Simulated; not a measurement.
# MoRh: one candidate structure

Aim: relax MoRh from this start, CuAu (L1_0) type (P4/mmm, No. 123), and see where it ends.

Computed with an electronic-structure code (DFT PBE, scalar-relativistic, plane waves, PAW, unless a step's input says otherwise).

## (1) Starting point

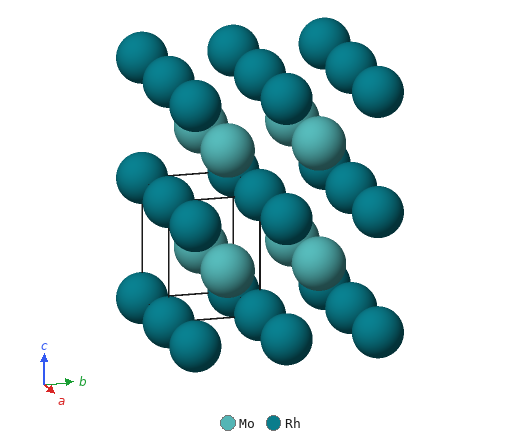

Start, viewed slightly off an axis; molybdenum teal, rhodium blue. 2×2×2 cells are drawn. Atoms on the faces are drawn again on the opposite ones.

Coordinates:

```cif
data_structure
_symmetry_space_group_name_H-M 'P 1'
_symmetry_Int_Tables_number 1
_cell_length_a 2.8318
_cell_length_b 2.8318
_cell_length_c 3.7117
_cell_angle_alpha 90.000
_cell_angle_beta 90.000
_cell_angle_gamma 90.000
_cell_volume 29.76
loop_
_atom_site_label
_atom_site_type_symbol
_atom_site_fract_x
_atom_site_fract_y
_atom_site_fract_z
_atom_site_occupancy
Mo1 Mo 0.50000 0.50000 0.50000 1
Rh1 Rh 0.00000 0.00000 0.00000 1
```

## (2) Quick check of gap, pressure and forces

The input, input.yaml:

```yaml
crystal:
  lattice:
    - [2.8317808139, 0.0, 0.0]
    - [0.0, 2.8317808139, 0.0]
    - [0.0, 0.0, 3.7116555668]
  atoms:
    - { symbol: Mo, position: [0.5, 0.5, 0.5] }
    - { symbol: Rh, position: [0.0, 0.0, 0.0] }
basis:
  ecutwfc: 420
kpoints:
  mp_grid: { grid: [6, 6, 6] }
hamiltonian:
  xc: pbe
scf:
  occupations: { method: gaussian, width: 0.1 }
  lower_state_search: "off"
output:
  forces: true
  stress: true
  eigenvalues: true
```

Run with:

```console
$ dft run input.yaml --threads 1 --pin off --max-ram 2560MiB --backend cpu --events-out ev --progress --plain --runs-dir out
```

What it wrote (excerpt; [...] marks lines left out):

```text
Warning: RAYON_NUM_THREADS=1 ignored (pool sized by the plan → 1); use --threads N
[...]
Pseudopotentials: kind: paw
Pseudopotential: Mo, paw, valence charge 14, recommended cutoff 420 eV (normal), Mo.paw
Pseudopotential: Rh, paw, valence charge 17, recommended cutoff 420 eV (normal), Rh.paw
Functional definition: PBE
[...]
Crystal: 2 atoms, lattice volume = 29.764 Å³
Basis set: ecut = 420 eV, 601 PW (Γ), exchange–correlation on 40×40×50 points (8 copies of the dense FFT grid, shifted against one another)
Bands: 20, of which v1, the nominal top of the filled ones, is band 16 counted from 1 (15 counted from 0)
Symmetry: 16 space group operations
Space group: P4/mmm (ITA 123), of the structure as read, at distance tolerance 3.1e-5 Å
k-points: 40 of 216
[...]
SCF iter   1: F=—  HF=-11359.208236 eV  |F-HF|=—  |Δ(HF+E_count)|=         —  Δρ=9.29e-3  dr2=4.16e-3  ethr=1.77e-3  ⟨swp⟩=4.7  Hψ=3176  notcnv=0
[...]
SCF iter   6: F=-11359.209618 eV  HF=-11359.209618 eV  |F-HF|=1.11e-9  |Δ(HF+E_count)|=   9.00e-9  Δρ=3.11e-6  dr2=1.75e-9  ethr=1.18e-10  ⟨swp⟩=2.8  Hψ=3013  notcnv=0
[...]
SCF converged after 6 iterations
Free energy (F): -11359.209618 eV
[...]
E sigma→0 (E₀):  -11359.207653 eV
Entropy (-TS):   -0.003929 eV (-1.965 meV/atom)
Fermi energy:    21.282074 eV
[...]
--- Forces (eV/Å), atoms counted from 1 ---
  atom   1  Mo     0.00000000     0.00000000     0.00000000
  atom   2  Rh    -0.00000000     0.00000000     0.00000000
[...]
--- Stress (GPa, compression-positive) ---
      -10.038850       0.000000       0.000000
        0.000000     -10.038850       0.000000
        0.000000       0.000000      13.394596
  P = ⅓ Tr σ = -2.2277 GPa (-22.277 kbar)
--- Band table (eV; the first three rows and the last of 40) ---
  k-point 0: bands = ["-57.4740", "-39.7617", "-25.3964", "-25.2323", "-25.2323", "-13.8547", "-13.4319", "-13.4319", "13.8454", "15.4401", "15.8816", "18.6446", "18.6446", "19.8980", "20.2541", "21.9502", "24.2398", "24.2796", "24.2796", "25.8585"]
[...]
```

It took 1.7 s on 1 thread of Arm Neoverse V1, shared host; peak memory 0.29 GiB.

Read-out: pressure -2.2 GPa, largest force 0.00 eV/Å, gap on this mesh none (metal). By this gap the next run takes a mesh of 20×20×16.

## (3) Full relaxation

input.yaml: that of step 2 with these lines changed.

```diff
@@ -11,3 +11,3 @@
 kpoints:
-  mp_grid: { grid: [6, 6, 6] }
+  mp_grid: { grid: [20, 20, 16] }
 hamiltonian:
@@ -16,3 +16,2 @@
   occupations: { method: gaussian, width: 0.1 }
-  lower_state_search: "off"
 output:
@@ -21 +20,6 @@
   eigenvalues: true
+relax:
+  adjacent_minimum: "off"
+  f_tol: 0.01
+  max_steps: 80
+  cell: { stress_tol: 0.05 }
```

Run with:

```console
$ dft run input.yaml --threads 1 --pin off --max-ram 2560MiB --backend cpu --events-out ev --progress --plain --runs-dir out
```

What it wrote:

```text
Warning: RAYON_NUM_THREADS=1 ignored (pool sized by the plan → 1); use --threads N
Engine: dft, aarch64-unknown-linux-gnu
[... 4 set-up lines as earlier in the session ...]
  parameter kappa = 0.804
  parameter beta = 0.06672455060314922
  exchange = pbe_x(kappa = kappa, mu = beta*pi^2/3)
  correlation = pbe_c(beta = beta)
Crystal: 2 atoms, lattice volume = 29.764 Å³
Basis set: ecut = 420 eV, 601 PW (Γ), exchange–correlation on 40×40×50 points (8 copies of the dense FFT grid, shifted against one another)
Bands: 20, of which v1, the nominal top of the filled ones, is band 16 counted from 1 (15 counted from 0)
[... 2 set-up lines as earlier in the session ...]
k-points: 594 of 6400
Non-local potential: Mo, projectors of the file, l = 0: 3, l = 1: 2, l = 2: 2, l = 3: 1
Non-local potential: Rh, projectors of the file, l = 0: 3, l = 1: 2, l = 2: 2, l = 3: 1
PAW form: soft (Blöchl's): semilocal exchange-correlation on the pseudo side does not see the compensation charge
PAW one-centre angular grid: Mo, 590 points (default); XC on 64 Gauss nodes
PAW one-centre angular grid: Rh, 590 points (default); XC on 64 Gauss nodes
Initial density: superposition of atomic densities (neutral atoms: chi_scale 0, normalization atom), corrected by the library's trained network
Initial wavefunctions: pseudopotential atomic-orbital guess
Functional: x = pbe(κ = 0.804, μ = 0.2195149727645171), c = pbe(β = 0.06672455060314922)
SCF iter   1: F=—  HF=-11359.170912 eV  |F-HF|=—  |Δ(HF+E_count)|=         —  Δρ=7.54e-3  dr2=1.96e-2  ethr=1.77e-3  ⟨swp⟩=4.7  Hψ=47622  notcnv=0
preconditioner: auto → none  [metal: Δε(μ)=0.013 eV  Ē_g=5.805 eV  σ=0.100 eV  W_gap=0.08  n_scr=6 (ndim 8)  ℏωp=26.4 eV  f_vac=0.000  D(μ)=0.87/eV (n_scr^D=6)  sad-step TF]
SCF iter   2: F=—  HF=-11359.171785 eV  |F-HF|=—  |Δ(HF+E_count)|=   8.73e-4  Δρ=5.09e-3  dr2=1.19e-2  ethr=6.34e-5  ⟨swp⟩=1.0  Hψ=16685  notcnv=0
SCF iter   3: F=—  HF=-11359.170663 eV  |F-HF|=—  |Δ(HF+E_count)|=   1.12e-3  Δρ=1.13e-3  dr2=3.45e-4  ethr=3.83e-5  ⟨swp⟩=1.0  Hψ=11794  notcnv=0
SCF iter   4: F=—  HF=-11359.170650 eV  |F-HF|=—  |Δ(HF+E_count)|=   1.30e-5  Δρ=4.26e-4  dr2=4.53e-5  ethr=1.11e-6  ⟨swp⟩=2.0  Hψ=16043  notcnv=0
SCF iter   5: F=—  HF=-11359.170626 eV  |F-HF|=—  |Δ(HF+E_count)|=   2.43e-5  Δρ=8.77e-5  dr2=2.21e-6  ethr=1.46e-7  ⟨swp⟩=2.3  Hψ=17441  notcnv=0
SCF iter   6: F=-11359.170626 eV  HF=-11359.170626 eV  |F-HF|=1.38e-8  |Δ(HF+E_count)|=   2.48e-7  Δρ=1.19e-5  dr2=2.80e-8  ethr=3.23e-10  ⟨swp⟩=3.5  Hψ=51287  notcnv=0
SCF 1 converged in 6 iterations: F = -11359.170626 eV  dr2 = 2.80e-8
relax step   1: F+E_penalty+E_count = -11359.17062587 eV  Δ(F+E_penalty+E_count) = +0.000e0 eV  max|allowed force component| = 2.554e-29 eV/Å  Δτ_max = 0.0000 Å  P = -1.552 GPa  Ω = 29.764 Å³  (6 SCF iters, dr2 threshold 1.00e-7 eV, accepted)
Crystal: 2 atoms, lattice volume = 29.328 Å³
Basis set: ecut = 420 eV, 585 PW (Γ), exchange–correlation on 40×40×50 points (8 copies of the dense FFT grid, shifted against one another)
Initial density: handed on by an earlier stage of this run
Initial wavefunctions: those handed on with the density
iter 1 solved again at ethr=1.27e-5 eV; its pass at ethr=3.10e-3 eV (dr2=3.95e-3 eV) is discarded
SCF iter   1: F=—  HF=-11359.287119 eV  |F-HF|=—  |Δ(HF+E_count)|=         —  Δρ=6.44e-3  dr2=3.78e-3  ethr=1.27e-5  ⟨swp⟩=1.2  Hψ=72057  notcnv=0
preconditioner: auto → none  [metal: Δε(μ)=0.004 eV  Ē_g=5.886 eV  σ=0.100 eV  W_gap=0.02  n_scr=6 (ndim 8)  ℏωp=26.6 eV  f_vac=0.000  D(μ)=0.88/eV (n_scr^D=6)]
SCF iter   2: F=—  HF=-11359.287296 eV  |F-HF|=—  |Δ(HF+E_count)|=   1.77e-4  Δρ=3.09e-3  dr2=7.37e-4  ethr=1.22e-5  ⟨swp⟩=1.0  Hψ=11880  notcnv=0
SCF iter   3: F=—  HF=-11359.287457 eV  |F-HF|=—  |Δ(HF+E_count)|=   1.60e-4  Δρ=5.19e-4  dr2=6.03e-5  ethr=2.38e-6  ⟨swp⟩=1.1  Hψ=12707  notcnv=0
SCF iter   4: F=—  HF=-11359.287394 eV  |F-HF|=—  |Δ(HF+E_count)|=   6.25e-5  Δρ=5.44e-5  dr2=2.67e-7  ethr=1.94e-7  ⟨swp⟩=2.3  Hψ=18051  notcnv=0
iter 5 did not close the SCF: its close was put off for the readings that it lacked (scf_convergence_deferred on its scf_iter line)
SCF iter   5: F=-11359.287394 eV  HF=-11359.287394 eV  |F-HF|=3.38e-9  |Δ(HF+E_count)|=   8.53e-8  Δρ=1.17e-5  dr2=1.49e-8  ethr=8.60e-10  ⟨swp⟩=2.3  Hψ=18752  notcnv=0
SCF iter   6: F=-11359.287394 eV  HF=-11359.287394 eV  |F-HF|=2.02e-10  |Δ(HF+E_count)|=   5.76e-9  Δρ=1.59e-6  dr2=4.81e-10  ethr=4.80e-11  ⟨swp⟩=2.0  Hψ=36159  notcnv=0
SCF 2 converged in 6 iterations: F = -11359.287394 eV  dr2 = 4.81e-10
relax step   2: F+E_penalty+E_count = -11359.28739423 eV  Δ(F+E_penalty+E_count) = -1.168e-1 eV  max|allowed force component| = 5.128e-30 eV/Å  Δτ_max = 0.0000 Å  P = +1.365 GPa  Ω = 29.328 Å³  energy of the carried Pulay correction = +2.067e-4 eV  (6 SCF iters, dr2 threshold 2.00e-7 eV, accepted)
Crystal: 2 atoms, lattice volume = 29.505 Å³
iter 1 solved again at ethr=1.72e-6 eV; its pass at ethr=3.10e-3 eV (dr2=5.34e-4 eV) is discarded
SCF iter   1: F=—  HF=-11359.288571 eV  |F-HF|=—  |Δ(HF+E_count)|=         —  Δρ=1.12e-3  dr2=5.36e-4  ethr=1.72e-6  ⟨swp⟩=2.1  Hψ=61161  notcnv=0
preconditioner: auto → none  [metal: Δε(μ)=0.012 eV  Ē_g=5.839 eV  σ=0.100 eV  W_gap=0.07  n_scr=6 (ndim 8)  ℏωp=26.5 eV  f_vac=0.000  D(μ)=0.90/eV (n_scr^D=6)]
SCF iter   2: F=—  HF=-11359.288527 eV  |F-HF|=—  |Δ(HF+E_count)|=   4.43e-5  Δρ=3.94e-4  dr2=5.49e-5  ethr=1.72e-6  ⟨swp⟩=1.0  Hψ=11880  notcnv=0
SCF iter   3: F=—  HF=-11359.288475 eV  |F-HF|=—  |Δ(HF+E_count)|=   5.16e-5  Δρ=1.29e-4  dr2=5.16e-6  ethr=1.77e-7  ⟨swp⟩=1.2  Hψ=12877  notcnv=0
iter 4 did not close the SCF: its close was put off for the readings that it lacked (scf_convergence_deferred on its scf_iter line)
SCF iter   4: F=-11359.288475 eV  HF=-11359.288475 eV  |F-HF|=1.15e-8  |Δ(HF+E_count)|=   6.71e-7  Δρ=2.17e-5  dr2=3.78e-8  ethr=1.66e-8  ⟨swp⟩=2.2  Hψ=17060  notcnv=0
iter 5 did not close the SCF: its close was put off for the readings that it lacked (scf_convergence_deferred on its scf_iter line)
SCF iter   5: F=-11359.288475 eV  HF=-11359.288475 eV  |F-HF|=1.85e-9  |Δ(HF+E_count)|=   5.23e-9  Δρ=3.41e-6  dr2=2.94e-9  ethr=1.22e-10  ⟨swp⟩=2.2  Hψ=20221  notcnv=0
SCF iter   6: F=-11359.288475 eV  HF=-11359.288475 eV  |F-HF|=1.09e-11  |Δ(HF+E_count)|=  1.67e-10  Δρ=5.92e-7  dr2=3.63e-11  ethr=9.49e-12  ⟨swp⟩=1.3  Hψ=26582  notcnv=0
SCF 3 converged in 6 iterations: F = -11359.288475 eV  dr2 = 3.63e-11
relax step   3: F+E_penalty+E_count = -11359.28847466 eV  Δ(F+E_penalty+E_count) = -1.080e-3 eV  max|allowed force component| = 6.429e-29 eV/Å  Δτ_max = 0.0000 Å  P = -0.286 GPa  Ω = 29.505 Å³  energy of the carried Pulay correction = +1.174e-4 eV  (6 SCF iters, dr2 threshold 2.00e-7 eV, accepted)
Crystal: 2 atoms, lattice volume = 29.472 Å³
iter 1 solved again at ethr=6.23e-8 eV; its pass at ethr=3.10e-3 eV (dr2=1.93e-5 eV) is discarded
SCF iter   1: F=—  HF=-11359.288571 eV  |F-HF|=—  |Δ(HF+E_count)|=         —  Δρ=1.97e-4  dr2=1.90e-5  ethr=6.23e-8  ⟨swp⟩=2.1  Hψ=59435  notcnv=0
preconditioner: auto → none  [metal: Δε(μ)=0.008 eV  Ē_g=5.844 eV  σ=0.100 eV  W_gap=0.05  n_scr=6 (ndim 8)  ℏωp=26.5 eV  f_vac=0.000  D(μ)=0.91/eV (n_scr^D=6)]
SCF iter   2: F=—  HF=-11359.288523 eV  |F-HF|=—  |Δ(HF+E_count)|=   4.80e-5  Δρ=6.72e-5  dr2=2.15e-6  ethr=6.13e-8  ⟨swp⟩=1.0  Hψ=11880  notcnv=0
SCF iter   3: F=—  HF=-11359.288522 eV  |F-HF|=—  |Δ(HF+E_count)|=   2.08e-7  Δρ=2.41e-5  dr2=2.09e-7  ethr=6.95e-9  ⟨swp⟩=1.0  Hψ=11920  notcnv=0
iter 4 did not close the SCF: its close was put off for the readings that it lacked (scf_convergence_deferred on its scf_iter line)
SCF iter   4: F=-11359.288522 eV  HF=-11359.288522 eV  |F-HF|=6.73e-11  |Δ(HF+E_count)|=   3.00e-8  Δρ=3.58e-6  dr2=1.43e-9  ethr=6.74e-10  ⟨swp⟩=2.1  Hψ=16869  notcnv=0
iter 5 did not close the SCF: its close was put off for the readings that it lacked (scf_convergence_deferred on its scf_iter line)
SCF iter   5: F=-11359.288522 eV  HF=-11359.288522 eV  |F-HF|=3.46e-11  |Δ(HF+E_count)|=  2.44e-10  Δρ=7.03e-7  dr2=8.12e-11  ethr=4.61e-12  ⟨swp⟩=2.1  Hψ=20445  notcnv=0
SCF iter   6: F=-11359.288522 eV  HF=-11359.288522 eV  |F-HF|=3.64e-12  |Δ(HF+E_count)|=  7.28e-12  Δρ=1.35e-7  dr2=5.65e-12  ethr=1.00e-12  ⟨swp⟩=1.0  Hψ=26136  notcnv=0
SCF 4 converged in 6 iterations: F = -11359.288522 eV  dr2 = 5.65e-12
relax step   4: F+E_penalty+E_count = -11359.28852229 eV  Δ(F+E_penalty+E_count) = -4.763e-5 eV  max|allowed force component| = 5.128e-30 eV/Å  Δτ_max = 0.0000 Å  P = +0.014 GPa  Ω = 29.472 Å³  energy of the carried Pulay correction = +1.338e-4 eV  (6 SCF iters, dr2 threshold 2.00e-7 eV, accepted)
Basis set: ecut = 420 eV, 585 PW (Γ), exchange–correlation on 40×40×54 points (8 copies of the dense FFT grid, shifted against one another)
Initial wavefunctions: pseudopotential atomic-orbital guess (no wavefunctions were taken with the density)
iter 1 solved again at ethr=7.00e-8 eV; its pass at ethr=3.10e-3 eV (dr2=2.17e-5 eV) is discarded
SCF iter   1: F=—  HF=-11359.288430 eV  |F-HF|=—  |Δ(HF+E_count)|=         —  Δρ=4.61e-4  dr2=2.24e-6  ethr=7.00e-8  ⟨swp⟩=3.0  Hψ=78756  notcnv=0
preconditioner: auto → none  [metal: Δε(μ)=0.009 eV  Ē_g=5.845 eV  σ=0.100 eV  W_gap=0.05  n_scr=6 (ndim 8)  ℏωp=26.5 eV  f_vac=0.000  D(μ)=0.91/eV (n_scr^D=6)]
SCF iter   2: F=—  HF=-11359.288494 eV  |F-HF|=—  |Δ(HF+E_count)|=   6.35e-5  Δρ=2.26e-4  dr2=4.48e-7  ethr=7.22e-9  ⟨swp⟩=1.0  Hψ=11903  notcnv=0
SCF iter   3: F=—  HF=-11359.288519 eV  |F-HF|=—  |Δ(HF+E_count)|=   2.54e-5  Δρ=2.51e-5  dr2=7.13e-9  ethr=1.44e-9  ⟨swp⟩=1.0  Hψ=11883  notcnv=0
SCF iter   4: F=—  HF=-11359.288519 eV  |F-HF|=—  |Δ(HF+E_count)|=   3.13e-7  Δρ=1.65e-6  dr2=4.02e-10  ethr=2.30e-11  ⟨swp⟩=2.3  Hψ=17599  notcnv=0
iter 5 did not close the SCF: its close was put off for the readings that it lacked (scf_convergence_deferred on its scf_iter line)
SCF iter   5: F=-11359.288519 eV  HF=-11359.288519 eV  |F-HF|=7.28e-12  |Δ(HF+E_count)|=  2.64e-10  Δρ=4.08e-7  dr2=1.49e-11  ethr=1.30e-12  ⟨swp⟩=2.0  Hψ=19248  notcnv=0
SCF iter   6: F=-11359.288519 eV  HF=-11359.288519 eV  |F-HF|=0.00e0  |Δ(HF+E_count)|=  7.28e-12  Δρ=5.51e-8  dr2=3.65e-13  ethr=1.00e-12  ⟨swp⟩=4.0  Hψ=48108  notcnv=0
SCF 5 converged in 6 iterations: F = -11359.288519 eV  dr2 = 3.65e-13
relax step   5: F+E_penalty+E_count = -11359.28851931 eV  Δ(F+E_penalty+E_count) = +2.978e-6 eV  max|allowed force component| = 5.029e-30 eV/Å  Δτ_max = 0.0000 Å  P = +0.024 GPa  Ω = 29.472 Å³  stress off target by 3.22e-2 GPa  SCF on the basis re-selected at this cell (its energy is not comparable with the rows above)  (6 SCF iters)
basis re-selected at this cell: Δ(F+E_penalty+E_count) = +2.978e-6 eV, ΔP = +0.010 GPa vs the last step (what re-selecting the basis moved, of the pressure what is left beyond the Pulay correction that the steps carried, after the strain that the cell walked since its last selection, with what the two solves' SCF thresholds leave and, on support functions, any second-order correction that the steps lacked; it is no measure of the basis error at this ecutwfc). The dense FFT grid was sized anew with the basis: this SCF ran on 20×20×27 points, the steps before it on 20×20×25, so part of this shift can come from that change (see relax.cell in the input reference). This SCF's stress stands 3.22e-2 GPa from its target on what of the cell is left free (relax.cell.stress_tol is 5.00e-2 GPa) and its largest allowed force component is 5.03e-30 eV/Å (relax.f_tol is 1.00e-2 eV/Å): within both
SCF converged after 6 iterations
Free energy (F): -11359.288519 eV
Harris-Foulkes:  -11359.288519 eV  (|F-HF|=0.00e0)
Internal energy: -11359.283976 eV  (E = F + TS)
E sigma→0 (E₀):  -11359.286248 eV
Entropy (-TS):   -0.004543 eV (-2.272 meV/atom)
Fermi energy:    21.549196 eV
--- Per-component energies (eV) ---
  E_band       = -146.715167
  E_kinetic    = 1013.975979
  E_local      = -2428.919311  (includes V_loc(G=0)·N_el)
  E_nonlocal   = 496.014426
  E_hartree    = 847.311250
  E_xc         = -405.764573
  E_vxc        = -508.096812  (∫ρ·V_xc dr)
  E_paw        = -6787.650410  (= ΣΔE_a)
  E_vpaw       = -414.312857  (= ΣTr[D̂ρ^β])
  E_aug_tail   = 0.000917  (compensation charges beyond the density's cutoff)
  E_ewald      = -4094.252255
  E_smearing   = -0.004543  (= −TS)
  E_closure    = 0.000000  (closes the sum)
  Σ components = -11359.288519   (vs F -11359.288519, Δ=0.00e0)
--- Forces (eV/Å), atoms counted from 1 ---
  atom   1  Mo     0.00000000     0.00000000     0.00000000
  atom   2  Rh    -0.00000000    -0.00000000     0.00000000
  max |Σ_I F_I| component: 8.87e-30 eV/Å
--- Stress (GPa, compression-positive) ---
        0.019276       0.000000       0.000000
        0.000000       0.019276       0.000000
        0.000000       0.000000       0.032234
  P = ⅓ Tr σ = 0.0236 GPa (0.236 kbar)
--- Band table (eV; the first three rows and the last of 594) ---
  k-point 0: bands = ["-57.1327", "-39.6398", "-25.0807", "-24.8339", "-24.8339", "-13.7321", "-13.1894", "-13.1894", "14.0576", "15.6634", "16.1791", "19.1577", "19.1577", "19.4674", "21.0371", "21.6795", "24.5422", "24.5422", "24.6814", "24.9545"]
  k-point 1: bands = ["-57.1327", "-39.6399", "-25.0803", "-24.8338", "-24.8338", "-13.7344", "-13.1896", "-13.1896", "14.1111", "15.6937", "16.2008", "19.1820", "19.1820", "19.4282", "21.0428", "21.6262", "24.4663", "24.4663", "24.6712", "24.7820"]
  k-point 2: bands = ["-57.1327", "-39.6401", "-25.0790", "-24.8337", "-24.8337", "-13.7408", "-13.1901", "-13.1901", "14.2692", "15.7821", "16.2651", "19.2537", "19.2537", "19.3143", "21.0594", "21.4691", "24.2531", "24.2531", "24.3142", "24.6418"]
  k-point 593: bands = ["-57.0740", "-39.4298", "-25.1178", "-25.1178", "-25.0093", "-13.9851", "-13.9851", "-13.5786", "16.9058", "17.2496", "18.0506", "18.0506", "18.9896", "18.9896", "20.1009", "22.3792", "22.7731", "26.2750", "31.2716", "31.6787"]
--- Relaxed structure (4 steps of the walk, 4 accepted, 1 SCFs on fresh bases) ---
  F+E_penalty+E_count = -11359.28851931 eV   max|allowed force component| = 5.029e-30 eV/Å   (the final SCF, on the basis selected at the relaxed cell)
  cell:  # Å, volume = 29.4722 Å³
    - [2.7441097228394393, 7.1493163621088175e-34, 0.0]
    - [7.1493163621088175e-34, 2.7441097228394393, 0.0]
    - [0.0, 0.0, 3.9139035192147738]
  atoms:
    - { symbol: Mo, position: [0.5, 0.5, 0.5] }
    - { symbol: Rh, position: [-1.7002816169013418e-35, -1.0626760105633386e-36, 0.0] }
```

Wall time 96 s (1 thread of Arm Neoverse V1, shared host); peak memory 0.57 GiB.

Relaxation path:

| step | E - E(step 1) (eV/cell) | largest force component (eV/Å) | pressure (GPa) | volume (Å³) |
| --- | --- | --- | --- | --- |
| 1 | 0.0000 | 0.0000 | -1.55 | 29.76 |
| 2 | -0.1168 | 0.0000 | 1.37 | 29.33 |
| 3 | -0.1178 | 0.0000 | -0.29 | 29.51 |
| 4 | -0.1179 | 0.0000 | 0.01 | 29.47 |
| 5 | -0.1179 | 0.0000 | 0.02 | 29.47 |

Step 1 is the start. Step 5 repeats the geometry before it on a plane-wave basis chosen anew for that cell, so its energy need not be comparable with the rows above.

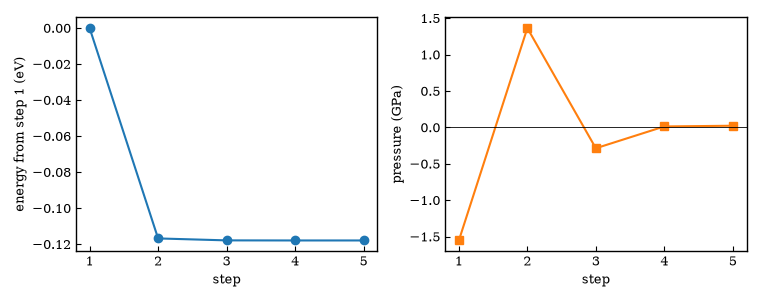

Energy and pressure along the relaxation.

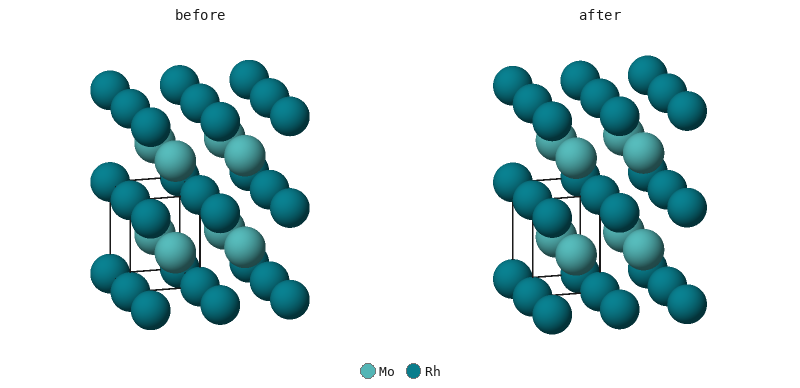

Before and after, at one scale.

|  | before | after | change |
| --- | --- | --- | --- |
| a (Å) | 2.832 | 2.744 | -3.1 % |
| b (Å) | 2.832 | 2.744 | -3.1 % |
| c (Å) | 3.712 | 3.914 | +5.4 % |
| volume (Å³/atom) | 14.88 | 14.74 | -1.0 % |
| shortest distance (Å) | 2.730 | 2.744 | +0.5 % |
| space group (0.01 Å) | P4/mmm | P4/mmm | same |

The run keeps the 16 symmetry operations of the start, so it could not have lowered the symmetry.

(Part 1 of 2 ends here.)
